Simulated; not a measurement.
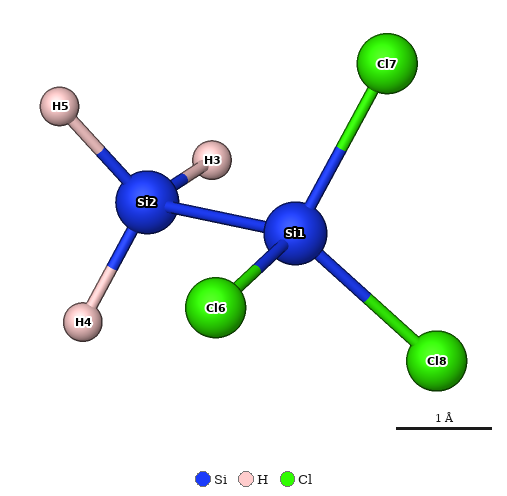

*The starting structure (ball-and-stick view, seen at a tilt; atoms are numbered from 1 in the order of the input).*

Bond lengths as drawn: Cl–Si 2.10 Å, H–Si 1.45 Å and Si–Si 2.26 Å.

## Si2H3Cl3: molecular dynamics (part 1 of 2)

The run: molecular dynamics of Si2H3Cl3. Method and program: RKS LDA/STO-3G.

One setting was made poor on purpose. It belongs to a series of runs on one base structure; here: dynamics from the start. Figures and captions count atoms from 1; the log counts them from 0 in places.

## The input
```yaml
crystal:
  periodic: [false, false, false]
  atoms:
    - { symbol: Si, position_ang: [0.000467, 1.5e-05, 0.022051] }
    - { symbol: Si, position_ang: [1.0e-06, 2.8e-05, 2.282155] }
    - { symbol: H, position_ang: [-1.364154, -0.202799, 2.727638] }
    - { symbol: H, position_ang: [0.857617, -1.079935, 2.727889] }
    - { symbol: H, position_ang: [0.506342, 1.282763, 2.727908] }
    - { symbol: Cl, position_ang: [1.942792, 0.145945, -0.757416] }
    - { symbol: Cl, position_ang: [-1.096864, 1.608998, -0.75805] }
    - { symbol: Cl, position_ang: [-0.844001, -1.755015, -0.757877] }
basis:
  gaussian: { orbitals: STO-3G }
hamiltonian:
  xc: lda
md:
  timestep: 2.5
  n_steps: 40
  ensemble: nvt_langevin
  temperature: 300.0
  initial_velocities: maxwell_boltzmann
  seed: 915470
  friction: 0.01
```

Launched with:
```bash
dft run input.yaml --threads 1 --pin off --max-ram 2048MiB --backend cpu --events-out ev --progress --plain --runs-dir out
```

## The program's output
```
Engine: dft, aarch64-unknown-linux-gnu
Functional definition: SPW92
  exchange = slater_x
  correlation = pw_c
597 factors; integrals over basis functions are off by at most 6.9e-6 eV
mean field evaluation 1: about -52588.8846 eV, gradient 3.7e1 eV
mean field evaluation 2: about -52580.4651 eV, gradient 6.1e1 eV
mean field evaluation 4: about -52594.5521 eV, gradient 1.7e0 eV
mean field evaluation 8: about -52594.5373 eV, gradient 2.3e-2 eV
mean field -52594.53734873 eV, -1932.8135977080 hartree, gradient 8.1e-5 eV, S^2 0.000000; 0 other end points of the search recorded, 0 dependent functions left out
the calculation of the forces begins
reference -52594.53737072 eV, -1932.8135985160 hartree; 41, 41 occupied and 7, 7 virtual orbitals, 597 factors
md step     0: t =     0.00 fs  T =   262.5 K  F+E_penalty+E_count = -52594.53734873 eV  E_kin = 0.271446 eV  (20 SCF iters)
these checks for a lower state are left out or cut short: starts, cluster_reference, orbital_swaps, neighbouring_geometries, increment
597 factors; integrals over basis functions are off by at most 6.6e-6 eV
mean field evaluation 16: about -52594.3173 eV, gradient 4.0e-2 eV
mean field -52594.31726817 eV, -1932.8055098968 hartree, gradient 1.7e-5 eV, S^2 0.000000; 0 other end points of the search recorded, 0 dependent functions left out
[... from here on the field's lines of each further geometry are left out, up to the last ...]
md step     1: t =     2.50 fs  T =   137.8 K  F+E_penalty+E_count = -52594.31726817 eV  E_kin = 0.142479 eV  (21 SCF iters)
md step     2: t =     5.00 fs  T =   198.5 K  F+E_penalty+E_count = -52594.42869121 eV  E_kin = 0.205249 eV  (20 SCF iters)
md step     3: t =     7.50 fs  T =   162.1 K  F+E_penalty+E_count = -52594.40468807 eV  E_kin = 0.167622 eV  (20 SCF iters)
md step     4: t =    10.00 fs  T =   144.3 K  F+E_penalty+E_count = -52594.31990423 eV  E_kin = 0.149197 eV  (21 SCF iters)
md step     5: t =    12.50 fs  T =   221.8 K  F+E_penalty+E_count = -52594.41136131 eV  E_kin = 0.229398 eV  (19 SCF iters)
md step     6: t =    15.00 fs  T =   111.2 K  F+E_penalty+E_count = -52594.26636974 eV  E_kin = 0.114987 eV  (21 SCF iters)
md step     7: t =    17.50 fs  T =   229.5 K  F+E_penalty+E_count = -52594.44013941 eV  E_kin = 0.237294 eV  (20 SCF iters)
md step     8: t =    20.00 fs  T =   114.1 K  F+E_penalty+E_count = -52594.30495770 eV  E_kin = 0.118004 eV  (20 SCF iters)
md step     9: t =    22.50 fs  T =   198.4 K  F+E_penalty+E_count = -52594.44898590 eV  E_kin = 0.205118 eV  (20 SCF iters)
md step    10: t =    25.00 fs  T =   131.2 K  F+E_penalty+E_count = -52594.35557454 eV  E_kin = 0.135639 eV  (19 SCF iters)
md step    11: t =    27.50 fs  T =   142.6 K  F+E_penalty+E_count = -52594.37755935 eV  E_kin = 0.147463 eV  (19 SCF iters)
md step    12: t =    30.00 fs  T =   155.9 K  F+E_penalty+E_count = -52594.44079643 eV  E_kin = 0.161186 eV  (20 SCF iters)
md step    13: t =    32.50 fs  T =    99.8 K  F+E_penalty+E_count = -52594.33671293 eV  E_kin = 0.103150 eV  (19 SCF iters)
md step    14: t =    35.00 fs  T =   192.9 K  F+E_penalty+E_count = -52594.49041741 eV  E_kin = 0.199442 eV  (20 SCF iters)
md step    15: t =    37.50 fs  T =    83.6 K  F+E_penalty+E_count = -52594.29898332 eV  E_kin = 0.086471 eV  (20 SCF iters)
md step    16: t =    40.00 fs  T =   166.2 K  F+E_penalty+E_count = -52594.42098489 eV  E_kin = 0.171890 eV  (19 SCF iters)
md step    17: t =    42.50 fs  T =   109.5 K  F+E_penalty+E_count = -52594.28302293 eV  E_kin = 0.113191 eV  (20 SCF iters)
md step    18: t =    45.00 fs  T =   127.8 K  F+E_penalty+E_count = -52594.30441914 eV  E_kin = 0.132173 eV  (21 SCF iters)
md step    19: t =    47.50 fs  T =   193.6 K  F+E_penalty+E_count = -52594.38664840 eV  E_kin = 0.200223 eV  (20 SCF iters)
md step    20: t =    50.00 fs  T =   132.2 K  F+E_penalty+E_count = -52594.28545633 eV  E_kin = 0.136734 eV  (22 SCF iters)
md step    21: t =    52.50 fs  T =   247.9 K  F+E_penalty+E_count = -52594.43173080 eV  E_kin = 0.256301 eV  (20 SCF iters)
md step    22: t =    55.00 fs  T =   170.2 K  F+E_penalty+E_count = -52594.25417191 eV  E_kin = 0.175967 eV  (20 SCF iters)
md step    23: t =    57.50 fs  T =   253.0 K  F+E_penalty+E_count = -52594.42193033 eV  E_kin = 0.261577 eV  (19 SCF iters)
md step    24: t =    60.00 fs  T =   246.5 K  F+E_penalty+E_count = -52594.30221844 eV  E_kin = 0.254853 eV  (20 SCF iters)
md step    25: t =    62.50 fs  T =   303.0 K  F+E_penalty+E_count = -52594.33811452 eV  E_kin = 0.313310 eV  (19 SCF iters)
md step    26: t =    65.00 fs  T =   355.3 K  F+E_penalty+E_count = -52594.40907238 eV  E_kin = 0.367402 eV  (20 SCF iters)
md step    27: t =    67.50 fs  T =   332.3 K  F+E_penalty+E_count = -52594.26933140 eV  E_kin = 0.343595 eV  (20 SCF iters)
md step    28: t =    70.00 fs  T =   439.0 K  F+E_penalty+E_count = -52594.43933227 eV  E_kin = 0.453933 eV  (20 SCF iters)
md step    29: t =    72.50 fs  T =   270.9 K  F+E_penalty+E_count = -52594.26595266 eV  E_kin = 0.280159 eV  (20 SCF iters)
md step    30: t =    75.00 fs  T =   351.3 K  F+E_penalty+E_count = -52594.37158463 eV  E_kin = 0.363222 eV  (20 SCF iters)
md step    31: t =    77.50 fs  T =   277.6 K  F+E_penalty+E_count = -52594.27921450 eV  E_kin = 0.287102 eV  (20 SCF iters)
md step    32: t =    80.00 fs  T =   322.5 K  F+E_penalty+E_count = -52594.34862126 eV  E_kin = 0.333483 eV  (20 SCF iters)
md step    33: t =    82.50 fs  T =   291.7 K  F+E_penalty+E_count = -52594.35361895 eV  E_kin = 0.301672 eV  (20 SCF iters)
md step    34: t =    85.00 fs  T =   210.4 K  F+E_penalty+E_count = -52594.29688227 eV  E_kin = 0.217561 eV  (20 SCF iters)
md step    35: t =    87.50 fs  T =   309.8 K  F+E_penalty+E_count = -52594.41366226 eV  E_kin = 0.320343 eV  (20 SCF iters)
md step    36: t =    90.00 fs  T =   190.5 K  F+E_penalty+E_count = -52594.25398591 eV  E_kin = 0.196993 eV  (20 SCF iters)
md step    37: t =    92.50 fs  T =   253.0 K  F+E_penalty+E_count = -52594.36814999 eV  E_kin = 0.261672 eV  (20 SCF iters)
md step    38: t =    95.00 fs  T =   149.9 K  F+E_penalty+E_count = -52594.21528711 eV  E_kin = 0.154994 eV  (21 SCF iters)
md step    39: t =    97.50 fs  T =   222.7 K  F+E_penalty+E_count = -52594.33201250 eV  E_kin = 0.230340 eV  (20 SCF iters)
the calculation of the forces begins
reference -52594.29600957 eV, -1932.8047286575 hartree; 41, 41 occupied and 7, 7 virtual orbitals, 597 factors
597 factors; integrals over basis functions are off by at most 7.8e-6 eV
mean field -52594.29598768 eV, -1932.8047278529 hartree, gradient 1.5e-5 eV, S^2 0.000000; 1 other end points of the search recorded, 0 dependent functions left out
the calculation of the forces begins
reference -52594.29600957 eV, -1932.8047286575 hartree; 41, 41 occupied and 7, 7 virtual orbitals, 597 factors
md step    40: t =   100.00 fs  T =   184.0 K  F+E_penalty+E_count = -52594.29598768 eV  E_kin = 0.190262 eV  (22 SCF iters)
```

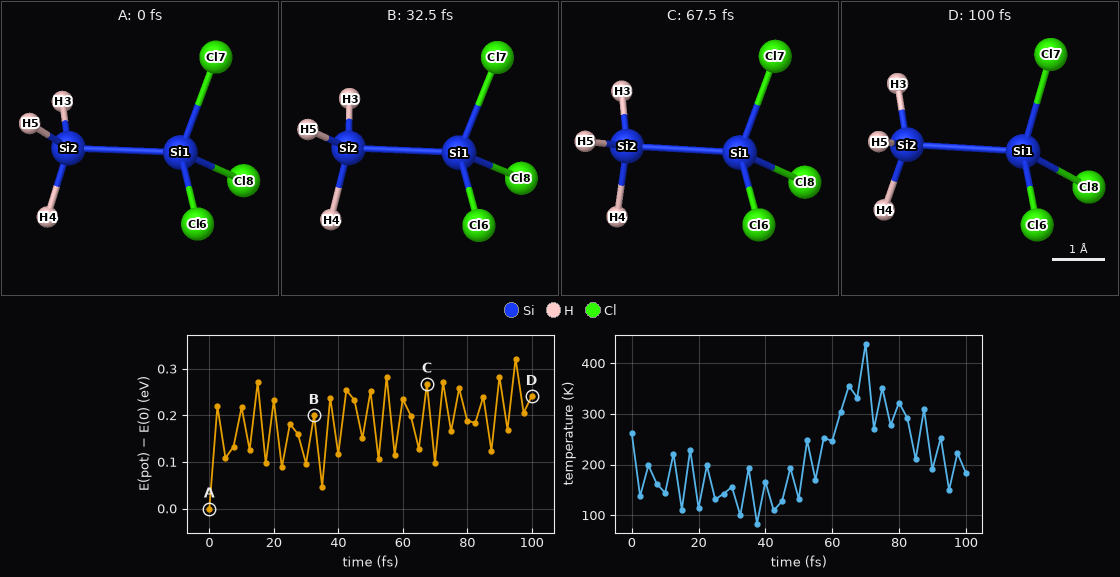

*Frames of the molecular dynamics (ball-and-stick, seen at a tilt) above the curves, on which the letters mark them.*

The trajectory kept here has 41 frames over 100 fs. The temperature starts at 262 K, ranges from 84 to 439 K and averages 263 K over the second half. The potential energy ends 0.241 eV above its first value. After an unweighted best fit of the last frame on the first, the root-mean-square displacement is 0.25 Å.

```
Total energy: -52594.29600957 eV, -1932.8047286575 hartree
Atom 0 at    -0.109437    -0.117778     0.038899 Å, force     1.156336     0.747650     0.480702 eV/Å
Atom 1 at    -0.119816     0.173416     2.317495 Å, force     0.924550    -2.312935    -0.974536 eV/Å
Atom 2 at    -1.438135     0.516407     2.645088 Å, force    -1.225572     0.196420     0.593685 eV/Å
Atom 3 at     0.455732    -1.044070     2.955299 Å, force    -0.648200     0.715019    -0.308918 eV/Å
Atom 4 at     0.774684     1.231316     2.511250 Å, force     0.784722     1.174605     0.237803 eV/Å
Atom 5 at     1.934951    -0.050195    -0.592642 Å, force    -0.631271     0.066841     0.131622 eV/Å
Atom 6 at    -1.044437     1.611272    -0.752567 Å, force     0.033870    -0.509959    -0.096333 eV/Å
Atom 7 at    -0.786338    -1.904307    -0.785763 Å, force    -0.394434    -0.077641    -0.064025 eV/Å
Dipole moment:    -0.182683    -0.011880     0.826901 e Å
```

## Trajectory as extended XYZ (Å, eV, eV/Å), 25 of the 41 frames kept, from step=0 to step=40
```
8
Properties=species:S:1:pos:R:3:forces:R:3 step=0 time_fs=0.0 energy=-52594.53735 temperature=262.5
Si    0.0005    0.0000    0.0221    0.0000  -0.0001  -0.0037
Si    0.0000    0.0000    2.2822    0.0000  -0.0002   0.0058
H    -1.3642   -0.2028    2.7276    0.0016   0.0019  -0.0011
H     0.8576   -1.0799    2.7279   -0.0023   0.0005  -0.0007
H     0.5063    1.2828    2.7279    0.0009  -0.0022  -0.0008
Cl    1.9428    0.1459   -0.7574   -0.0027   0.0010   0.0002
Cl   -1.0969    1.6090   -0.7580    0.0005  -0.0028   0.0001
Cl   -0.8440   -1.7550   -0.7579    0.0021   0.0020   0.0001
8
Properties=species:S:1:pos:R:3:forces:R:3 step=2 time_fs=5.0 energy=-52594.42869 temperature=198.5
Si    0.0141    0.0072    0.0248   -0.1700   0.0083  -0.0271
Si   -0.0219    0.0079    2.2763   -0.9248   0.7627   1.0252
H    -1.4417   -0.2149    2.7742    1.4740   0.1958  -0.5564
H     0.8811   -1.0295    2.6830    0.0707  -0.4799   0.1303
H     0.5546    1.2677    2.8165   -0.5063  -0.5887  -0.4815
Cl    1.9490    0.1388   -0.7584    0.1007   0.0172  -0.0082
Cl   -1.0949    1.5948   -0.7629   -0.0529   0.1577  -0.0808
Cl   -0.8438   -1.7431   -0.7467    0.0087  -0.0732  -0.0014
8
Properties=species:S:1:pos:R:3:forces:R:3 step=3 time_fs=7.5 energy=-52594.40469 temperature=162.1
Si    0.0233    0.0126    0.0275   -0.3349  -0.0743  -0.0205
Si   -0.0345    0.0156    2.2769    2.4314  -1.4051   0.1803
H    -1.3343   -0.1904    2.7607   -1.2418  -0.2650   0.3321
H     0.9256   -1.0757    2.6956   -1.0964   0.8150  -0.3883
H     0.5297    1.2048    2.8260    0.0796   0.7180  -0.0008
Cl    1.9518    0.1365   -0.7583    0.1818   0.0302  -0.0207
Cl   -1.0952    1.5876   -0.7652   -0.0664   0.2279  -0.1099
Cl   -0.8444   -1.7381   -0.7400    0.0467  -0.0466   0.0280
8
Properties=species:S:1:pos:R:3:forces:R:3 step=5 time_fs=12.5 energy=-52594.41136 temperature=221.8
Si    0.0445    0.0255    0.0342   -0.8676  -0.2567  -0.0861
Si   -0.0422    0.0219    2.2785   -0.7626   1.0671   0.7864
H    -1.4052   -0.1794    2.8254    0.6520   0.0134  -0.5349
H     0.8283   -1.0137    2.6515    0.6190  -1.1312   0.3833
H     0.5290    1.2301    2.8787   -0.2260  -0.1173  -0.4398
Cl    1.9566    0.1300   -0.7568    0.4437   0.0581  -0.1038
Cl   -1.0957    1.5768   -0.7734   -0.0274   0.2742  -0.1137
Cl   -0.8477   -1.7322   -0.7228    0.1689   0.0923   0.1086
8
Properties=species:S:1:pos:R:3:forces:R:3 step=7 time_fs=17.5 energy=-52594.44014 temperature=229.5
Si    0.0585    0.0384    0.0387   -1.0745  -0.5542  -0.0542
Si   -0.0519    0.0273    2.2825    0.4366  -0.3179   1.1693
H    -1.4195   -0.1621    2.8010    0.4749   0.0664  -0.4762
H     0.7894   -1.1252    2.6738   -0.4203   0.5446  -0.1097
H     0.5166    1.2548    2.8651   -0.1872  -0.3999  -0.3804
Cl    1.9648    0.1226   -0.7518    0.5640   0.0796  -0.1532
Cl   -1.0923    1.5666   -0.7859   -0.0493   0.3860  -0.1453
Cl   -0.8511   -1.7273   -0.7059    0.2559   0.1953   0.1497
8
Properties=species:S:1:pos:R:3:forces:R:3 step=8 time_fs=20.0 energy=-52594.30496 temperature=114.1
Si    0.0622    0.0427    0.0409   -1.0202  -0.6476   0.0186
Si   -0.0582    0.0305    2.2903    2.7021  -2.3660  -0.3895
H    -1.3522   -0.1484    2.7333   -1.9922  -0.2044   0.4506
H     0.7767   -1.1911    2.6868   -0.9270   1.4683  -0.3536
H     0.4970    1.2093    2.8164    0.5083   1.0392   0.4091
Cl    1.9716    0.1185   -0.7495    0.5063   0.0853  -0.1352
Cl   -1.0911    1.5633   -0.7916   -0.0497   0.4184  -0.1503
Cl   -0.8526   -1.7241   -0.6988    0.2723   0.2068   0.1503
8
Properties=species:S:1:pos:R:3:forces:R:3 step=10 time_fs=25.0 energy=-52594.35558 temperature=131.2
Si    0.0641    0.0446    0.0428   -0.7445  -0.5828   0.0776
Si   -0.0554    0.0263    2.3026   -1.6949   2.2516  -0.2825
H    -1.5107   -0.1407    2.6514    1.2507   0.2687  -0.2406
H     0.6540   -1.1018    2.6651    1.0993  -1.5283   0.7348
H     0.5462    1.3054    2.7924   -0.4709  -0.9766  -0.1971
Cl    1.9848    0.1096   -0.7474    0.3267   0.0878  -0.0944
Cl   -1.0886    1.5613   -0.8065    0.0071   0.3670  -0.0963
Cl   -0.8506   -1.7196   -0.6893    0.2264   0.1127   0.0986
```

The LDA/STO-3G dynamics run behind this (8 atoms in its input) needed 52 s of wall time on one thread of Arm Neoverse V2, with a peak memory of 0.092 GiB. The host was shared with other jobs. The program was a development build.
